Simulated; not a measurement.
**C8H20O2Si (charge +1, doublet): density, localisation and related maps**

The calculation's input:

```
crystal:
  periodic: [false, false, false]
  atoms:
    - {symbol: Si, position_ang: [0.777847, -0.560402, 0.513170]}
    - {symbol: C, position_ang: [0.792558, -0.975376, 2.344460]}
    - {symbol: H, position_ang: [1.217474, -1.979145, 2.491210]}
    - {symbol: H, position_ang: [-0.235867, -0.943868, 2.734038]}
    - {symbol: H, position_ang: [1.415722, -0.225344, 2.857417]}
    - {symbol: C, position_ang: [2.473931, -0.639060, -0.289477]}
    - {symbol: H, position_ang: [2.855017, -1.666979, -0.196254]}
    - {symbol: H, position_ang: [3.139059, 0.063515, 0.235211]}
    - {symbol: H, position_ang: [2.393103, -0.360387, -1.350061]}
    - {symbol: O, position_ang: [-0.021149, 0.847065, 0.182996]}
    - {symbol: C, position_ang: [-0.052026, 2.151582, 0.794037]}
    - {symbol: C, position_ang: [-0.960497, 3.031115, -0.035826]}
    - {symbol: C, position_ang: [1.360271, 2.698974, 0.955431]}
    - {symbol: H, position_ang: [-0.495868, 2.010402, 1.803499]}
    - {symbol: H, position_ang: [-0.535578, 3.183892, -1.040761]}
    - {symbol: H, position_ang: [-1.077302, 4.013248, 0.444527]}
    - {symbol: H, position_ang: [-1.957129, 2.577499, -0.140241]}
    - {symbol: H, position_ang: [1.981478, 2.058496, 1.603043]}
    - {symbol: H, position_ang: [1.846334, 2.795808, -0.028770]}
    - {symbol: H, position_ang: [1.321476, 3.694753, 1.420715]}
    - {symbol: O, position_ang: [-0.111089, -1.794927, -0.211203]}
    - {symbol: C, position_ang: [-1.349319, -1.693256, -0.888840]}
    - {symbol: C, position_ang: [-2.037960, -3.034411, -0.885840]}
    - {symbol: C, position_ang: [-1.074107, -1.148454, -2.314587]}
    - {symbol: H, position_ang: [-1.949771, -0.904685, -0.380005]}
    - {symbol: H, position_ang: [-1.432504, -3.787851, -1.413542]}
    - {symbol: H, position_ang: [-3.012082, -2.956734, -1.390215]}
    - {symbol: H, position_ang: [-2.200240, -3.381839, 0.144985]}
    - {symbol: H, position_ang: [-0.610104, -0.153196, -2.274281]}
    - {symbol: H, position_ang: [-0.421068, -1.852140, -2.851087]}
    - {symbol: H, position_ang: [-2.040618, -1.068276, -2.833757]}
basis:
  gaussian: {orbitals: def2-TZVP, fitting: {mean_field: def2-universal-jkfit}, initial_orbitals: start.molden}
total_charge: 1
magnetization: {spin_polarized: true, initial_magnetization: 1}
hamiltonian: {xc: pbe0, dispersion: d4}
scf: {omitted_lower_state_checks: [starts]}
output: {orbitals: {seedname: orbitals}}
```

Command:

```sh
dft run in.yaml --threads 2 --pin off --events-out ev --progress --plain --max-ram 32768MiB --backend cuda --devices 0, --max-vram 18GiB
```

Geometry: r2SCAN-D4/def2-SVP.

Computed with UKS PBE0-D4/def2-TZVP.

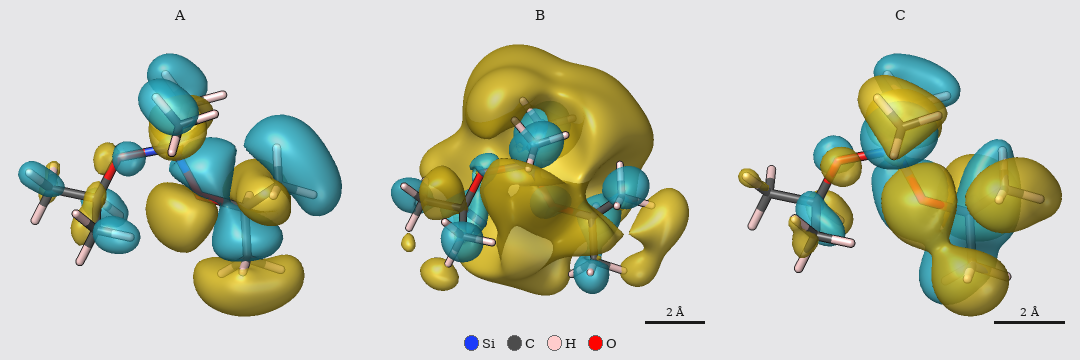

Figure 1. Three frontier orbitals at ±0.04 Å⁻³ᐟ² (yellow and cyan are the two phases), in no order.

Order the three orbitals by energy and name them. All are α orbitals.

A is the HOMO−1 (α) (−12.75 eV). By Hirshfeld shares it lies mainly on O10 (about 30 %), C11 (about 15 %), C12 (about 15 %) and C13 (about 10 %). C is the HOMO (α) (−12.31 eV). Its weight (Hirshfeld) is mainly on O10 (about 30 %), C11 (about 15 %), H14 (about 10 %) and C13 (about 10 %). B is the LUMO (α) (−3.00 eV). No atom holds more than about 15 % of it (Hirshfeld); by element the shares are H 55 %, C 30 %, Si 10 % and O 5 %.

What is the gap between the highest occupied and lowest empty α orbitals?

9.31 eV between the orbital energies.

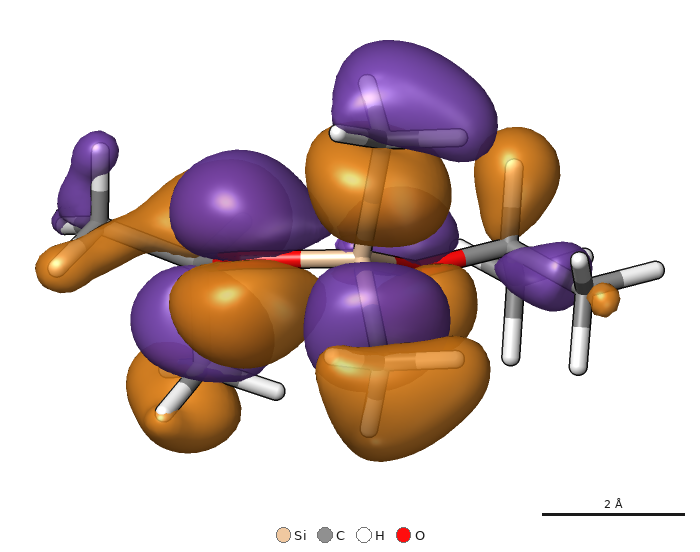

Figure 2. The LUMO (β) at ±0.06 Å⁻³ᐟ² (orange and purple are the two phases), seen from one side.

Where does this orbital lie, and at what energy?

It lies mainly on O21 (about 30 %), C2 (about 10 %), C6 (about 10 %), Si1 (about 10 %), O10 (about 10 %) and C22 (about 5 %). Its energy is −10.25 eV.

Run time: the PBE0-D4/def2-TZVP single point behind this (31 atoms in its input) took 7.5 s (wall time) on one NVIDIA H100 GPU, with 2 threads of AMD EPYC 7R13. The host and GPU were shared, so the time is rough. The program was a development build.
